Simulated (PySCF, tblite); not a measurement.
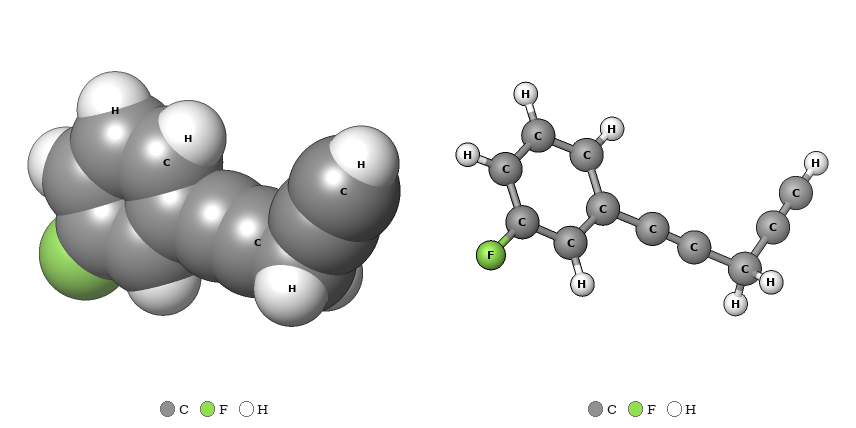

Two views of one molecule.

The computed structure is the end point of a GFN2-xTB optimisation. A GFN2-xTB frequency run at this geometry shows a minimum.

Describe the molecule.

Formula C₁₁H₇F. As SMILES it reads `C#CCC#Cc1cccc(F)c1`. Independent rings (smallest set): 1 of 6 members, 1 of them aromatic. Among its groups: alkyne, C–F bond. The point group is Cs. Coordination: 4 C linear; 1 C tetrahedral; 6 C trigonal planar.

More results for the same structure follow; atom numbers are the same in all pictures, views and colours differ.

NMR shielding

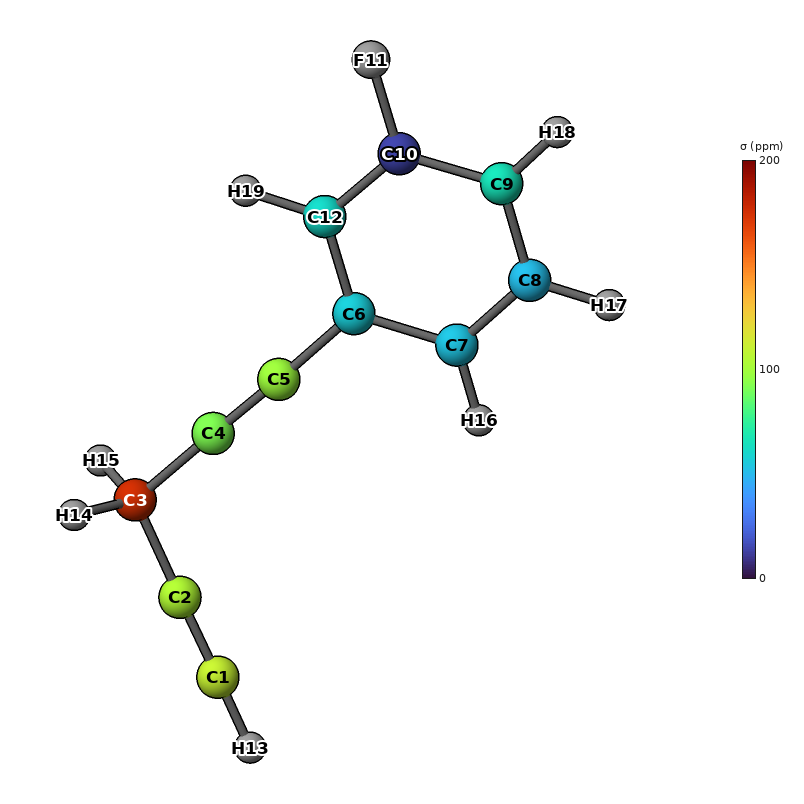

Atoms are coloured by their isotropic NMR shieldings (C only, the others grey). A GFN2-xTB frequency run at this geometry shows a minimum. Level of theory: GIAO PBE0/pcSseg-1 NMR shielding, non-relativistic, gas phase (PySCF 2.14.0).

> Which C atom is the most shielded (lowest chemical shift)?

C3 (174.4 ppm).

> Which C atom is the least shielded (highest chemical shift)?

C10 (14.3 ppm).

> How wide is the range of C shifts?

160.1 ppm.

List the isotropic NMR shieldings of the C atoms.

```tsv
atom	σ (ppm)
C1	110.8
C2	104.3
C3	174.4
C4	91.8
C5	98.8
C6	56.9
C7	53.3
C8	51.4
C9	65.8
C10	14.3
C12	61.2
```

Dipole moment

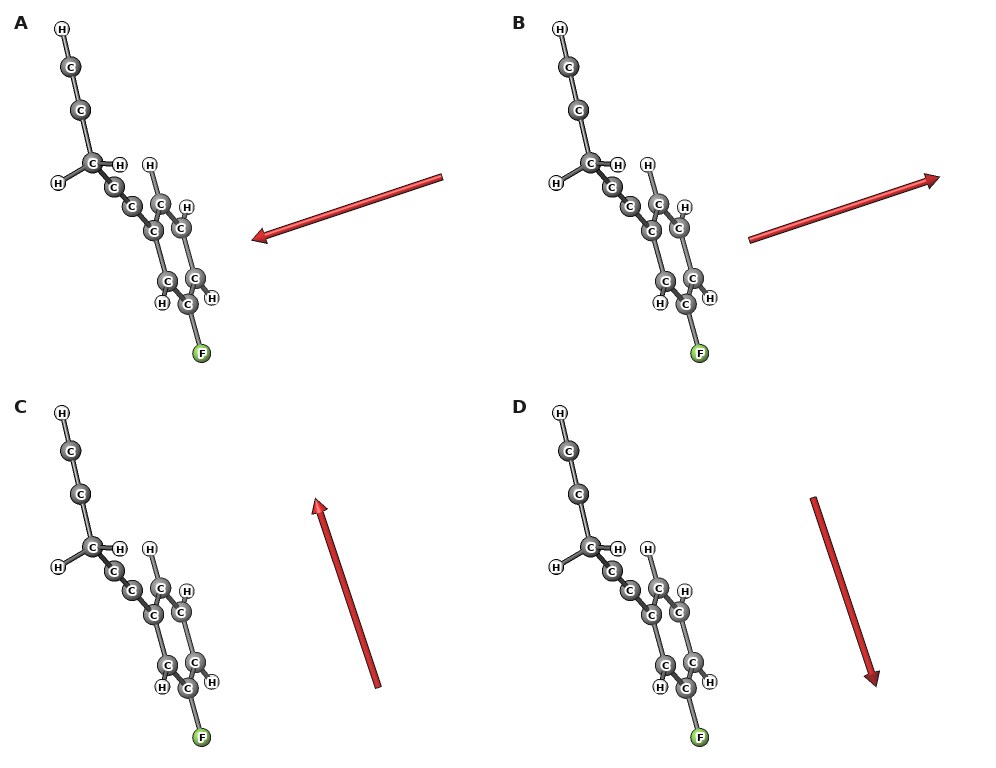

The same molecule four times, each with an arrow. A GFN2-xTB frequency run at this geometry shows a minimum. Level of theory: PBE0/pcSseg-1, gas phase (PySCF 2.14.0).

> Which arrow points along the dipole moment, from the negative to the positive end?

C. The dipole moment is 1.25 D.

Bond orders

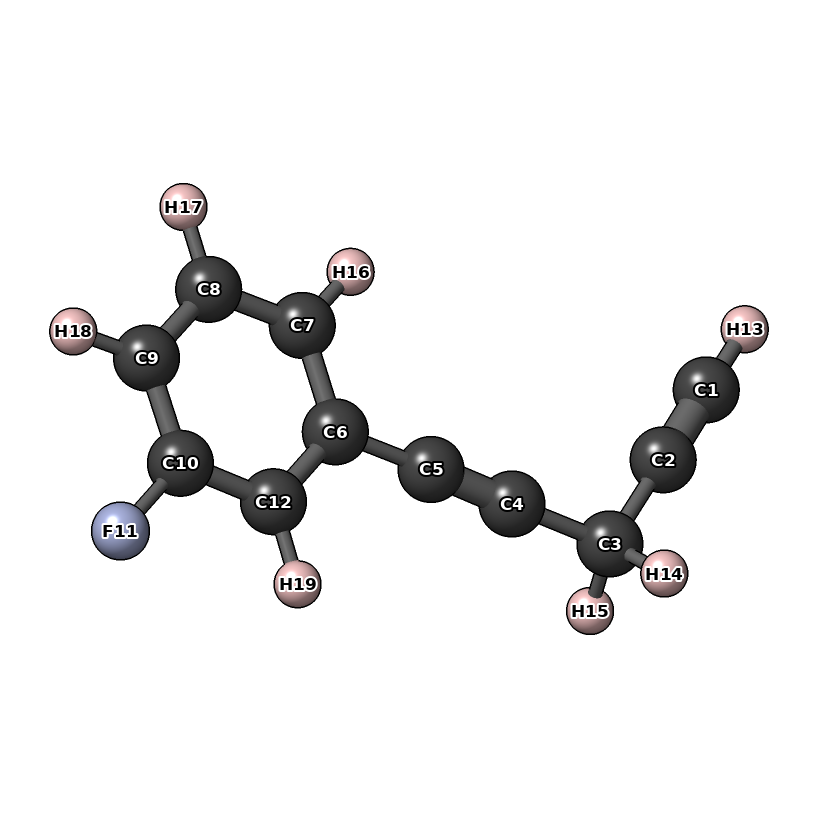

The thickness of each stick grows with its Mayer bond order. A GFN2-xTB frequency run at this geometry shows a minimum. Method: PBE0/pcSseg-1 (PySCF 2.14.0).

> Which bond between heavy atoms has the lowest Mayer bond order?

C10–F11, 0.88, at 1.351 Å.

List the Mayer bond orders of C1–C2, C2–C3, C3–C4, C4–C5, C5–C6, C6–C7, C6–C12, C7–C8, C8–C9, C9–C10, C10–F11, C10–C12 (bonds between heavy atoms, one of each equivalent set).

```csv
bond,Mayer order,length (Å)
C1–C2,2.59,1.196
C2–C3,1.08,1.453
C3–C4,1.14,1.451
C4–C5,2.29,1.203
C5–C6,1.03,1.415
C6–C7,1.41,1.395
C6–C12,1.38,1.395
C7–C8,1.45,1.382
C8–C9,1.41,1.385
C9–C10,1.43,1.384
C10–F11,0.88,1.351
C10–C12,1.44,1.379
```

Wall times with 19 atoms in the input: PBE0/pcSseg-1 NMR shielding in PySCF, 58 s, on one thread of Arm Neoverse V1. The hosts were shared with other jobs, which can slow a run.
